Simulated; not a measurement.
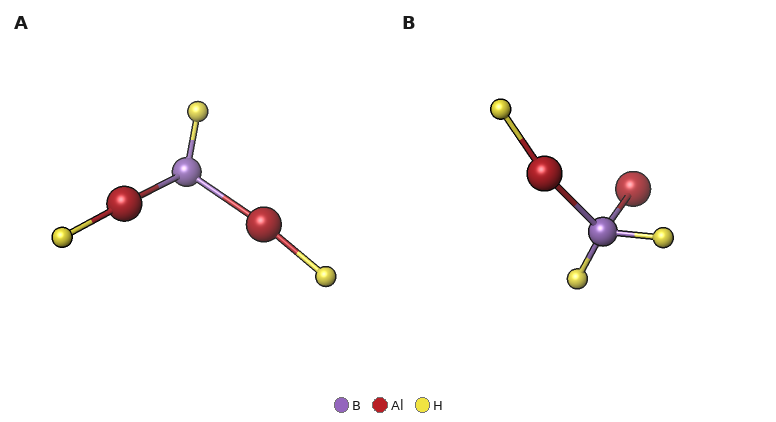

2 stationary structures of one formula. Geometries: PBE0-D4/def2-TZVP. Electronic energies: PBE-D4/def2-TZVPP, without zero-point energy. No frequency run is at hand to confirm each as a minimum.

Question: Which is lowest in energy, and by how much?

Answer: B is lowest (Cs); A lies 62.6 kJ/mol above it (Cs).

Give E(B) − E(A) in kJ/mol at these levels too: PBE-D4/def2-TZVPP; PBE0-D4/def2-TZVP; r2SCAN-D4/def2-TZVPP; ωB97M-V/def2-TZVPP; RHF-CCSD(T) (frozen core)/def2-TZVPP; B3LYP-D4/def2-TZVPP; PBE0-D4/def2-TZVPP.

```
                               level  E(B) − E(A) (kJ/mol)
                   PBE-D4/def2-TZVPP                 −62.6
                   PBE0-D4/def2-TZVP                 −61.7
                r2SCAN-D4/def2-TZVPP                 −46.2
                  ωB97M-V/def2-TZVPP                 −68.1
RHF-CCSD(T) (frozen core)/def2-TZVPP                 −54.7
                 B3LYP-D4/def2-TZVPP                 −72.0
                  PBE0-D4/def2-TZVPP                 −61.8
```

Time and hardware: 14 timed runs behind this (inputs of 6 atoms) took 1.5 to 18 s of wall time each (median 3.7 s), on 2 threads of Arm Neoverse V1. The hosts were shared with other jobs. The program was a development build.
